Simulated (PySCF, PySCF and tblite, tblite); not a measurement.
# C₇H₁₂: a path driven as ring inversion, and NMR exchange, part 2 of 2

PySCF and tblite. Atoms count from 0. The steps go on from the part before.

## Step 9: The path in numbers

The job: settings as JSON, then the geometry in Å.

```
{"job": {"smiles": "C=C1CCC(C)C1", "charge": 0, "mult": 1, "motion": "ring", "what": "5-membered ring", "atoms": [1, 2, 3, 4, 6], "ring": [1, 2, 3, 4, 6], "study": "path", "level": {"kind": "nmr", "xc": "PBE0", "basis": "pcSseg-1"}, "fields": [60, 500, 700], "first": 5, "seed": 968, "kind": "path"}, "charge": 0, "multiplicity": 1}
C      2.638100     0.512068     0.430148
C      1.400318     0.191332     0.099677
C      1.005571    -0.740230    -1.017025
C     -0.487750    -0.987055    -0.802035
C     -0.988693     0.317538    -0.174877
C     -2.335252     0.182567     0.519914
C      0.153910     0.698935     0.773127
H      3.488441     0.101515    -0.087813
H      2.851626     1.197821     1.232609
H      1.174928    -0.244459    -1.976796
H      1.592173    -1.659000    -1.011009
H     -0.632389    -1.806941    -0.095607
H     -1.010501    -1.233995    -1.725336
H     -1.066187     1.078229    -0.959302
H     -2.627430     1.127594     0.972925
H     -3.104553    -0.109066    -0.191985
H     -2.287314    -0.573068     1.301865
H      0.025492     0.186117     1.731000
H      0.199706     1.769350     0.973059
```

The program printed:

```text
stationary points (kcal/mol above the start)
  n  kind          group   xTB      DFT    lowest mode
  0  minimum      C1       0.00     0.00      68.2
  1  saddle       C1       2.16     2.32     -69.7
  2  minimum      C1       0.30     0.47      58.3

GFN2-xTB energies: T/K, barrier G, reaction G (kcal/mol), k forward, k back (1/s)
 150.00     2.38     0.42   1.08e+09   4.42e+09
 200.00     2.47     0.44    8.3e+09   2.49e+10
 250.00     2.59     0.46   2.86e+10   7.14e+10
 298.15     2.71     0.48   6.37e+10   1.42e+11
 350.00     2.87     0.50   1.18e+11   2.43e+11
 400.00     3.03     0.52   1.85e+11   3.58e+11
 500.00     3.37     0.57   3.49e+11   6.22e+11

PBE0/pcSseg-1 + D3(BJ) energies: T/K, barrier G, reaction G (kcal/mol), k forward, k back (1/s)
 150.00     2.53     0.59   6.35e+08   4.63e+09
 200.00     2.63     0.61   5.59e+09   2.58e+10
 250.00     2.74     0.63   2.08e+10   7.34e+10
 298.15     2.87     0.65   4.88e+10   1.46e+11
 350.00     3.02     0.67   9.45e+10   2.48e+11
 400.00     3.18     0.70   1.52e+11   3.65e+11
 500.00     3.53     0.75   2.98e+11   6.31e+11
```

Barriers by level (kcal/mol; entropies in cal/(mol K)). Zero-point and thermal terms come from xTB in every row. ΔG‡ leaves symmetry out; the rate counts one path; effective ΔG‡, where given, is the barrier that would give that rate by Eyring's equation alone:

```tsv
level	ΔE‡	with zero-point	ΔH‡	ΔS‡	ΔG‡ (298 K)	ΔE of reaction	k at 298 K (1/s)	effective ΔG‡
GFN2-xTB	2.16	2.25	1.76	-3.2	2.71	0.30	6.4e+10	2.71
PBE0/pcSseg-1 + D3(BJ)	2.32	2.41	1.92	-3.2	2.87	0.47	4.9e+10	2.87
```

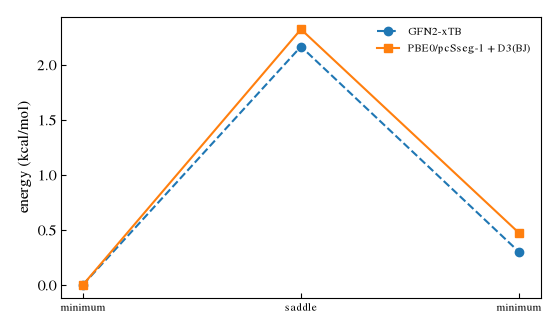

The xTB stationary points, at both levels.

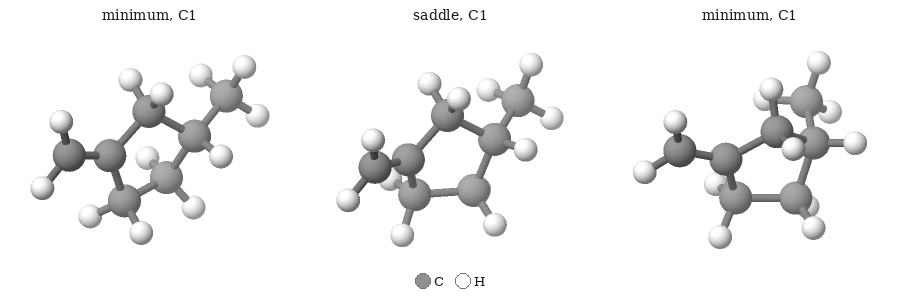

The stationary points in order.

Sites that the driver pairs across this motion, and where their lines would merge (no couplings; faster rotations or exchange between molecules can average them sooner):

```tsv
nucleus	sites: shielding (ppm)	proton frequency (MHz)	spread (Hz)	coalescence (K)	lines at 298 K
$^{13}$C	C2: 149.9; C2 (end): 153.9	700	698	not given	–
$^{13}$C	C3: 147.9; C3 (end): 150.6	700	474	not given	–
$^{13}$C	C4: 147.4; C4 (end): 149.7	700	409	not given	–
$^{13}$C	C6: 141.4; C6 (end): 142.8	700	241	not given	–
$^{13}$C	C0: 74.6; C0 (end): 73.3	700	225	not given	–
$^{1}$H	H11: 30.54; H11 (end): 30.26	700	195	not given	–
$^{1}$H	H13: 29.82; H13 (end): 29.57	700	180	not given	–
$^{13}$C	C1: 25.2; C1 (end): 26.2	700	172	not given	–
```

A dash: the driver gave no coalescence for this row (it judged the minor form too scarce).

Rows that set an atom against itself at the end compare its shielding in the two forms.

## Step 10: Shieldings, start: PBE0/6-311G**

The job: settings as JSON, then the geometry in Å.

```
{"job": {"kind": "nmr", "xc": "PBE0", "basis": "6-311G**", "pop": false}, "charge": 0, "multiplicity": 1}
C      2.638100     0.512068     0.430148
C      1.400318     0.191332     0.099677
C      1.005571    -0.740230    -1.017025
C     -0.487750    -0.987055    -0.802035
C     -0.988693     0.317538    -0.174877
C     -2.335252     0.182567     0.519914
C      0.153910     0.698935     0.773127
H      3.488441     0.101515    -0.087813
H      2.851626     1.197821     1.232609
H      1.174928    -0.244459    -1.976796
H      1.592173    -1.659000    -1.011009
H     -0.632389    -1.806941    -0.095607
H     -1.010501    -1.233995    -1.725336
H     -1.066187     1.078229    -0.959302
H     -2.627430     1.127594     0.972925
H     -3.104553    -0.109066    -0.191985
H     -2.287314    -0.573068     1.301865
H      0.025492     0.186117     1.731000
H      0.199706     1.769350     0.973059
```

The program printed:

```text
coarse grid: 15048 points
cycle   1  E = -273.6354785274  dE =  8.139e-01  |g| = 4.512e-01  |ddm| = 3.322e+00
cycle   2  E = -273.6323369390  dE =  3.142e-03  |g| = 4.787e-01  |ddm| = 8.083e-01
cycle   3  E = -273.6927306749  dE = -6.039e-02  |g| = 3.678e-02  |ddm| = 4.427e-01
cycle   4  E = -273.6928446327  dE = -1.140e-04  |g| = 2.885e-02  |ddm| = 5.923e-02
cycle   5  E = -273.6930307765  dE = -1.861e-04  |g| = 7.965e-03  |ddm| = 2.729e-02
cycle   6  E = -273.6930455705  dE = -1.479e-05  |g| = 2.297e-03  |ddm| = 6.851e-03
cycle   7  E = -273.6930468238  dE = -1.253e-06  |g| = 2.943e-04  |ddm| = 1.932e-03
final grid: 142920 points
cycle   8  E = -273.6837501164  dE = -5.292e-05  |g| = 8.469e-03  |ddm| = 4.542e-02
cycle   9  E = -273.6837422435  dE =  7.873e-06  |g| = 1.015e-02  |ddm| = 1.634e-02
cycle  10  E = -273.6837683590  dE = -2.612e-05  |g| = 1.657e-03  |ddm| = 9.659e-03
cycle  11  E = -273.6837690171  dE = -6.581e-07  |g| = 2.683e-04  |ddm| = 1.342e-03
cycle  12  E = -273.6837690333  dE = -1.613e-08  |g| = 9.579e-05  |ddm| = 2.550e-04
cycle  13  E = -273.6837690354  dE = -2.100e-09  |g| = 2.098e-05  |ddm| = 9.434e-05
cycle  14  E = -273.6837690355  dE = -1.035e-10  |g| = 2.807e-06  |ddm| = 2.152e-05
converged SCF energy = -273.6837690355

GIAO shielding tensors (ppm)
atom      isotropic    diamagn.    paramagn.     s11        s22        s33       span
  0 C       80.134     249.407    -169.273    -28.878    106.352    162.929    191.807
  1 C       29.469     256.760    -227.291    -81.473     41.333    128.547    210.020
  2 C      153.180     244.176     -90.996    127.514    159.094    172.933     45.419
  3 C      151.226     245.442     -94.215    125.821    152.336    175.521     49.700
  4 C      149.817     243.865     -94.048    127.656    157.008    164.787     37.130
  5 C      168.363     243.477     -75.114    150.954    163.250    190.884     39.931
  6 C      144.724     244.464     -99.740    119.326    144.846    170.000     50.674
  7 H       26.874      30.281      -3.407     23.692     25.365     31.565      7.874
  8 H       26.824      30.736      -3.912     23.587     25.250     31.634      8.047
  9 H       29.506      30.381      -0.876     24.918     28.502     35.098     10.179
 10 H       29.448      30.419      -0.971     25.110     28.290     34.944      9.834
 11 H       30.789      31.467      -0.678     26.319     30.618     35.429      9.109
 12 H       30.136      31.093      -0.957     25.817     28.551     36.041     10.224
 13 H       29.991      31.826      -1.835     27.084     28.090     34.799      7.715
 14 H       30.762      29.159       1.603     26.237     28.418     37.631     11.395
 15 H       30.772      29.138       1.634     26.307     28.469     37.540     11.233
 16 H       31.444      29.725       1.720     28.009     29.638     36.686      8.677
 17 H       30.014      31.442      -1.428     25.587     30.407     34.049      8.463
 18 H       29.389      31.526      -2.137     25.355     28.685     34.126      8.771
```

It took 27 s on 1 thread of Arm Neoverse V1, shared host; peak memory 0.79 GiB.

In short: HOMO -6.81 eV, LUMO 0.50 eV; dipole 0.62 D.

## Step 11: Single-point energy, saddle of leg 1: PBE0/6-311G**

The job: settings as JSON, then the geometry in Å.

```
{"job": {"kind": "sp", "xc": "PBE0", "basis": "6-311G**", "pop": false}, "charge": 0, "multiplicity": 1}
C      2.608107     0.700911     0.173763
C      1.389681     0.197329     0.117263
C      0.962305    -1.017200    -0.652939
C     -0.479054    -0.716739    -1.083239
C     -1.002333     0.400434    -0.150421
C     -2.251529    -0.017974     0.616360
C      0.166503     0.746606     0.788378
H      3.435298     0.245100    -0.343866
H      2.831704     1.583735     0.748698
H      1.617828    -1.225991    -1.497203
H      0.987701    -1.884305     0.013114
H     -1.106068    -1.605659    -1.018305
H     -0.495437    -0.377327    -2.119172
H     -1.248206     1.281695    -0.750248
H     -2.571496     0.778264     1.285655
H     -3.067193    -0.235126    -0.070374
H     -2.054256    -0.908534     1.210233
H      0.032865     0.239525     1.748643
H      0.243581     1.815257     0.983659
```

The program printed:

```text
coarse grid: 15048 points
cycle   1  E = -273.6325123102  dE =  8.000e-01  |g| = 4.472e-01  |ddm| = 3.370e+00
cycle   2  E = -273.6288323978  dE =  3.680e-03  |g| = 4.768e-01  |ddm| = 8.155e-01
cycle   3  E = -273.6886681552  dE = -5.984e-02  |g| = 4.246e-02  |ddm| = 4.471e-01
cycle   4  E = -273.6887950435  dE = -1.269e-04  |g| = 3.458e-02  |ddm| = 6.521e-02
cycle   5  E = -273.6890723223  dE = -2.773e-04  |g| = 8.308e-03  |ddm| = 3.108e-02
cycle   6  E = -273.6890885562  dE = -1.623e-05  |g| = 2.187e-03  |ddm| = 7.238e-03
cycle   7  E = -273.6890896835  dE = -1.127e-06  |g| = 2.825e-04  |ddm| = 1.906e-03
final grid: 142920 points
cycle   8  E = -273.6801461340  dE = -4.992e-05  |g| = 8.408e-03  |ddm| = 4.415e-02
cycle   9  E = -273.6801389139  dE =  7.220e-06  |g| = 9.968e-03  |ddm| = 1.587e-02
cycle  10  E = -273.6801641130  dE = -2.520e-05  |g| = 1.515e-03  |ddm| = 9.207e-03
cycle  11  E = -273.6801646552  dE = -5.422e-07  |g| = 3.158e-04  |ddm| = 1.319e-03
cycle  12  E = -273.6801646783  dE = -2.312e-08  |g| = 8.667e-05  |ddm| = 2.661e-04
cycle  13  E = -273.6801646800  dE = -1.664e-09  |g| = 2.469e-05  |ddm| = 9.230e-05
cycle  14  E = -273.6801646801  dE = -1.452e-10  |g| = 2.211e-06  |ddm| = 2.479e-05
converged SCF energy = -273.6801646801
```

Wall time 14 s (1 thread of Arm Neoverse V1, shared host); peak memory 0.67 GiB.

Key values: HOMO -6.94 eV, LUMO 0.56 eV; dipole 0.53 D.

## Step 12: Shieldings, end: PBE0/6-311G**

The job: settings as JSON, then the geometry in Å.

```
{"job": {"kind": "nmr", "xc": "PBE0", "basis": "6-311G**", "pop": false}, "charge": 0, "multiplicity": 1}
C      2.416466     0.272822     0.715192
C      1.231896     0.190076     0.137074
C      0.779802    -0.921233    -0.773665
C     -0.572670    -0.455641    -1.317599
C     -1.134746     0.459379    -0.223174
C     -1.801609    -0.337662     0.893813
C      0.114630     1.187083     0.286166
H      3.178605    -0.471498     0.556545
H      2.673855     1.089416     1.368405
H      1.502770    -1.113290    -1.567054
H      0.670772    -1.845296    -0.201025
H     -1.240270    -1.286103    -1.543996
H     -0.423512     0.121240    -2.232158
H     -1.864654     1.161487    -0.636159
H     -2.183184     0.331872     1.662086
H     -2.634821    -0.918996     0.504110
H     -1.089938    -1.017106     1.356063
H      0.008081     1.533315     1.313977
H      0.325197     2.058840    -0.339706
```

The program printed:

```text
coarse grid: 15048 points
cycle   1  E = -273.6330433050  dE =  8.158e-01  |g| = 4.545e-01  |ddm| = 3.304e+00
cycle   2  E = -273.6259932660  dE =  7.050e-03  |g| = 4.976e-01  |ddm| = 8.132e-01
cycle   3  E = -273.6906957880  dE = -6.470e-02  |g| = 4.529e-02  |ddm| = 4.580e-01
cycle   4  E = -273.6908818710  dE = -1.861e-04  |g| = 3.409e-02  |ddm| = 6.855e-02
cycle   5  E = -273.6911417262  dE = -2.599e-04  |g| = 9.726e-03  |ddm| = 3.115e-02
cycle   6  E = -273.6911647405  dE = -2.301e-05  |g| = 2.075e-03  |ddm| = 8.183e-03
cycle   7  E = -273.6911657480  dE = -1.007e-06  |g| = 3.538e-04  |ddm| = 1.976e-03
final grid: 142920 points
cycle   8  E = -273.6823789916  dE = -5.228e-05  |g| = 8.794e-03  |ddm| = 4.593e-02
cycle   9  E = -273.6823677869  dE =  1.120e-05  |g| = 1.107e-02  |ddm| = 1.684e-02
cycle  10  E = -273.6823984510  dE = -3.066e-05  |g| = 1.770e-03  |ddm| = 1.021e-02
cycle  11  E = -273.6823991867  dE = -7.357e-07  |g| = 3.375e-04  |ddm| = 1.453e-03
cycle  12  E = -273.6823992138  dE = -2.704e-08  |g| = 8.848e-05  |ddm| = 3.070e-04
cycle  13  E = -273.6823992155  dE = -1.727e-09  |g| = 2.631e-05  |ddm| = 9.810e-05
cycle  14  E = -273.6823992157  dE = -1.642e-10  |g| = 4.194e-06  |ddm| = 2.774e-05
converged SCF energy = -273.6823992157

GIAO shielding tensors (ppm)
atom      isotropic    diamagn.    paramagn.     s11        s22        s33       span
  0 C       78.892     249.691    -170.798    -32.529    105.612    163.594    196.123
  1 C       30.517     255.579    -225.062    -79.982     41.408    130.124    210.106
  2 C      157.113     243.876     -86.763    130.941    158.017    182.381     51.440
  3 C      153.921     245.179     -91.258    129.319    156.820    175.624     46.306
  4 C      152.120     242.649     -90.529    131.466    160.575    164.319     32.853
  5 C      168.570     245.707     -77.137    142.460    172.000    191.249     48.789
  6 C      146.101     244.320     -98.219    122.756    150.484    165.064     42.308
  7 H       26.777      30.410      -3.633     23.421     25.281     31.629      8.208
  8 H       26.744      30.611      -3.867     23.410     25.248     31.573      8.163
  9 H       29.505      30.240      -0.735     24.918     28.385     35.211     10.292
 10 H       29.386      30.361      -0.974     25.594     28.065     34.500      8.906
 11 H       30.496      30.989      -0.493     26.535     28.506     36.447      9.911
 12 H       30.148      30.962      -0.814     25.252     28.491     36.702     11.450
 13 H       29.750      31.379      -1.629     25.822     27.451     35.978     10.156
 14 H       31.143      29.998       1.145     26.560     28.804     38.064     11.503
 15 H       31.213      30.035       1.178     26.599     28.794     38.246     11.647
 16 H       31.020      30.109       0.911     26.790     30.759     35.512      8.721
 17 H       29.853      31.579      -1.726     26.068     29.215     34.276      8.208
 18 H       29.343      30.727      -1.383     24.705     28.090     35.235     10.530
```

Wall time 28 s (1 thread of Arm Neoverse V1, shared host); peak memory 0.9 GiB.

In short: HOMO -6.81 eV, LUMO 0.46 eV; dipole 0.62 D.

## Step 13: Second level: PBE0/6-311G** + D3(BJ)

Changed since step 9:

```diff
@@ -1,2 +1,2 @@
-{"job": {"smiles": "C=C1CCC(C)C1", "charge": 0, "mult": 1, "motion": "ring", "what": "5-membered ring", "atoms": [1, 2, 3, 4, 6], "ring": [1, 2, 3, 4, 6], "study": "path", "level": {"kind": "nmr", "xc": "PBE0", "basis": "pcSseg-1"}, "fields": [60, 500, 700], "first": 5, "seed": 968, "kind": "path"}, "charge": 0, "multiplicity": 1}
+{"job": {"smiles": "C=C1CCC(C)C1", "charge": 0, "mult": 1, "motion": "ring", "what": "5-membered ring", "atoms": [1, 2, 3, 4, 6], "ring": [1, 2, 3, 4, 6], "study": "path", "level": {"kind": "nmr", "xc": "PBE0", "basis": "6-311G**", "wide": true}, "fields": [60, 500, 700], "first": 5, "seed": 968, "kind": "pathvar"}, "charge": 0, "multiplicity": 1}
 C      2.638100     0.512068     0.430148
```

The program printed:

```text
stationary points (kcal/mol above the start)
  n  kind          group   xTB      DFT    lowest mode
  0  minimum      C1       0.00     0.00      68.2
  1  saddle       C1       2.16     2.24     -69.7
  2  minimum      C1       0.30     0.58      58.3

GFN2-xTB energies: T/K, barrier G, reaction G (kcal/mol), k forward, k back (1/s)
 150.00     2.38     0.42   1.08e+09   4.42e+09
 200.00     2.47     0.44    8.3e+09   2.49e+10
 250.00     2.59     0.46   2.86e+10   7.14e+10
 298.15     2.71     0.48   6.37e+10   1.42e+11
 350.00     2.87     0.50   1.18e+11   2.43e+11
 400.00     3.03     0.52   1.85e+11   3.58e+11
 500.00     3.37     0.57   3.49e+11   6.22e+11

PBE0/pcSseg-1 + D3(BJ) energies: T/K, barrier G, reaction G (kcal/mol), k forward, k back (1/s)
 150.00     2.53     0.59   6.35e+08   4.63e+09
 200.00     2.63     0.61   5.59e+09   2.58e+10
 250.00     2.74     0.63   2.08e+10   7.34e+10
 298.15     2.87     0.65   4.88e+10   1.46e+11
 350.00     3.02     0.67   9.45e+10   2.48e+11
 400.00     3.18     0.70   1.52e+11   3.65e+11
 500.00     3.53     0.75   2.98e+11   6.31e+11

PBE0/6-311G** + D3(BJ) energies: T/K, barrier G, reaction G (kcal/mol), k forward, k back (1/s)
 150.00     2.46     0.70   8.25e+08   8.61e+09
 200.00     2.55     0.71    6.8e+09   4.11e+10
 250.00     2.67     0.73   2.43e+10   1.07e+11
 298.15     2.79     0.75   5.57e+10   1.99e+11
 350.00     2.94     0.78   1.06e+11   3.23e+11
 400.00     3.10     0.80   1.68e+11    4.6e+11
 500.00     3.45     0.85   3.22e+11    7.6e+11
```

Barriers by level (kcal/mol; entropies in cal/(mol K)). Zero-point and thermal terms come from xTB in every row. ΔG‡ leaves symmetry out; the rate counts one path; effective ΔG‡, where given, is the barrier that would give that rate by Eyring's equation alone:

```tsv
level	ΔE‡	with zero-point	ΔH‡	ΔS‡	ΔG‡ (298 K)	ΔE of reaction	k at 298 K (1/s)	effective ΔG‡
GFN2-xTB	2.16	2.25	1.76	-3.2	2.71	0.30	6.4e+10	2.71
PBE0/pcSseg-1 + D3(BJ)	2.32	2.41	1.92	-3.2	2.87	0.47	4.9e+10	2.87
PBE0/6-311G** + D3(BJ)	2.24	2.33	1.84	-3.2	2.79	0.58	5.6e+10	2.79
```

## Step 14: Results

What follows sums up all 2 parts.

```
                        quantity                             value
barrier (PBE0/pcSseg-1 + D3(BJ))  ΔE‡ 2.3, ΔG‡(298 K) 2.9 kcal/mol
              barrier (GFN2-xTB)                  ΔE‡ 2.2 kcal/mol
                   rate at 298 K                       4.9e+10 s⁻¹
                 end of the path       0.5 kcal/mol from the start
```

In words: The barrier is 2.3 kcal/mol at the DFT level (xTB: 2.2); with thermal terms and the count of paths the DFT value gives a rate of 4.9e+10 s⁻¹ at 298 K. An error of 1.4 kcal/mol changes that rate tenfold.
